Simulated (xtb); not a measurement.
**C2BrFS (SMILES FC(Br)=C=S): GFN2-xTB**

What is the energy change on altering one bond length of C2BrFS at GFN2-xTB? 

The results are computed with xtb 6.7.1.

6 further runs of the same task are left out: 6 set aside as unsound or not needed.

### 1 Starting point

The species is C2BrFS (5 atoms), meant as a singlet with charge 0. As SMILES, `FC(Br)=C=S`. The coordinates come from a GFN2-xTB relaxation.

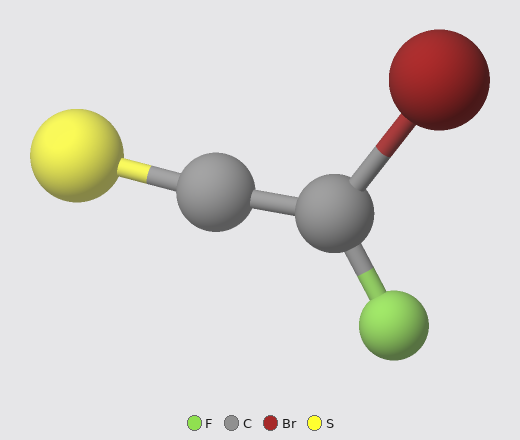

Viewed from a chosen angle; fluorine green, carbon grey, bromine red, sulfur yellow.

### 2 Energy and gradient at GFN2-xTB

File coord:

```
$coord angs
    -0.7067700    -1.3549900     0.8648300  F
     0.0415200    -0.4173000     0.2729500  C
     1.9186200    -0.6515300     0.5294100  Br
    -0.4130100     0.5986100    -0.4076300  C
    -0.8403500     1.8252000    -1.2595700  S
$end
```

Launch:

```bash
xtb -c 0 --gfn 2 --grad -- coord | tee xtb.out
```

The program printed (excerpt; [...] marks lines left out):

```text
* xtb version 6.7.1
[...]
          :  # basis functions                  32          :
[...]
          :  # electrons                        28          :
[...]
          :  Hamiltonian                  GFN2-xTB          :
[...]
          :  net charge                          0          :
          :  unpaired electrons                  0          :
[...]
   *** convergence criteria satisfied after 13 iterations ***
[...]
         ::                     SUMMARY                     ::
         :::::::::::::::::::::::::::::::::::::::::::::::::::::
         :: total energy             -16.260594014004 Eh    ::
         :: gradient norm              0.000562417961 Eh/a0 ::
         :: HOMO-LUMO gap              1.199248449481 eV    ::
         ::.................................................::
         :: SCC energy               -16.380096169696 Eh    ::
         :: -> isotropic ES            0.012019513600 Eh    ::
         :: -> anisotropic ES          0.001390915242 Eh    ::
         :: -> anisotropic XC         -0.000263862937 Eh    ::
         :: -> dispersion             -0.004001743376 Eh    ::
         :: repulsion energy           0.119502155693 Eh    ::
         :: add. restraining           0.000000000000 Eh    ::
         :: total charge               0.000000000000 e     ::
         :::::::::::::::::::::::::::::::::::::::::::::::::::::
[...]
        14        2.0000           -0.4003469             -10.8940 (HOMO)
        15                         -0.3562753              -9.6947 (LUMO)
[...]
     #   Z          covCN         q      C6AA      α(0)
     1   9 F        0.829    -0.178    11.005     3.919
     2   6 C        2.694     0.196    23.815     7.987
     3  35 Br       1.065    -0.084   187.331    22.068
     4   6 C        2.064     0.033    30.100     8.862
     5  16 S        0.989     0.032   137.871    19.860
[...]
     #   Z sym  total        # sym  WBO       # sym  WBO       # sym  WBO
 ---------------------------------------------------------------------------
     1   9 F    1.144 --     2 C    0.972
     2   6 C    3.832 --     4 C    1.723     1 F    0.972     3 Br   0.938
                             5 S    0.199
     3  35 Br   1.182 --     2 C    0.938     5 S    0.113
     4   6 C    3.934 --     5 S    2.060     2 C    1.723
     5  16 S    2.422 --     4 C    2.060     2 C    0.199     3 Br   0.113
 ---------------------------------------------------------------------------
[...]
molecular dipole:
                 x           y           z       tot (Debye)
 q only:       -0.129       0.553      -0.376
   full:       -0.466       0.502      -0.357       1.964
molecular quadrupole (traceless):
[...]
          | TOTAL ENERGY              -16.260594014004 Eh   |
          | GRADIENT NORM               0.000562417961 Eh/α |
          | HOMO-LUMO GAP               1.199248449481 eV   |
           -------------------------------------------------
[...]
```

Standard error:

```text
normal termination of xtb
```

Wall time 0.03 s (1 thread of Intel Xeon 6975P-C (Granite Rapids), shared host).

### 3 The distorted shape, same level

File coord:

```
$coord
     -1.077933796557     -3.136469155895      2.020105888868  f
      0.336129365239     -1.364491866095      0.901614790225  c
      3.883334273774     -1.807122416266      1.386253952146  br
     -0.780475786732      1.131208955462     -0.770309060181  c
     -1.588031348829      3.449128122667     -2.380242334795  s
$end
```

Launch:

```bash
xtb coord --json --grad -P 1 > xtb.out 2> xtb.err
```

The program printed (excerpt; [...] marks lines left out):

```text
* xtb version 6.7.1
[...]
          :  # basis functions                  32          :
[...]
          :  # electrons                        28          :
[...]
          :  Hamiltonian                  GFN2-xTB          :
[...]
          :  net charge                          0          :
          :  unpaired electrons                  0          :
[...]
   *** convergence criteria satisfied after 14 iterations ***
[...]
         ::                     SUMMARY                     ::
         :::::::::::::::::::::::::::::::::::::::::::::::::::::
         :: total energy             -16.171237211064 Eh    ::
         :: gradient norm              0.203109691539 Eh/a0 ::
         :: HOMO-LUMO gap              0.752870468259 eV    ::
         ::.................................................::
         :: SCC energy               -16.237045535238 Eh    ::
         :: -> isotropic ES            0.009976934291 Eh    ::
         :: -> anisotropic ES         -0.000019168883 Eh    ::
         :: -> anisotropic XC          0.002254005551 Eh    ::
         :: -> dispersion             -0.003767414197 Eh    ::
         :: repulsion energy           0.065808324173 Eh    ::
         :: add. restraining           0.000000000000 Eh    ::
         :: total charge               0.000000000000 e     ::
         :::::::::::::::::::::::::::::::::::::::::::::::::::::
[...]
        14        2.0000           -0.3748632             -10.2005 (HOMO)
        15        0.0000           -0.3471957              -9.4477 (LUMO)
[...]
     #   Z          covCN         q      C6AA      α(0)
     1   9 f        0.827    -0.162    10.845     3.890
     2   6 c        2.630     0.167    24.394     8.079
     3  35 br       0.965    -0.093   187.529    22.080
     4   6 c        1.909     0.007    30.916     8.980
     5  16 s        0.976     0.080   135.969    19.722
[...]
molecular dipole:
                 x           y           z       tot (Debye)
 q only:       -0.263       0.732      -0.501
   full:       -0.497       0.725      -0.503       2.573
molecular quadrupole (traceless):
[...]
          | TOTAL ENERGY              -16.171237211064 Eh   |
          | GRADIENT NORM               0.203109691539 Eh/α |
          | HOMO-LUMO GAP               0.752870468259 eV   |
           -------------------------------------------------
[...]
```

Standard error:

```text
normal termination of xtb
```

Run time: 0.034 s. Hardware: 1 thread of Intel Xeon 6975P-C (Granite Rapids), shared host.

### 4 What came out

Level: GFN2-xTB.

```
                                                         quantity          value
                                        first shape: total energy   -16.26059 Eh
                                       first shape: dipole moment         1.96 D
                                         first shape: HOMO energy      -10.89 eV
                                         first shape: LUMO energy       -9.69 eV
                                       first shape: HOMO–LUMO gap        1.20 eV
                                   first shape: dispersion energy  -10.51 kJ/mol
                            first shape: largest force on an atom     0.020 eV/Å
                      first shape: mean polarisability (D4 model)     62.7 bohr³
                                    distorted shape: total energy   -16.17124 Eh
                                   distorted shape: dipole moment         2.57 D
                                     distorted shape: HOMO energy      -10.20 eV
                                     distorted shape: LUMO energy       -9.45 eV
                                   distorted shape: HOMO–LUMO gap        0.75 eV
                               distorted shape: dispersion energy   -9.89 kJ/mol
                        distorted shape: largest force on an atom     7.674 eV/Å
                  distorted shape: mean polarisability (D4 model)     62.8 bohr³
energy change with the C2–C4 bond stretched from 1.305 to 1.696 Å       2.432 eV
```

In words: With the C2–C4 bond stretched from 1.305 to 1.696 Å the energy rises by 2.43 eV (56 kcal/mol). Mulliken charges (first shape) run from -0.18 on F1 to +0.20 on C2.
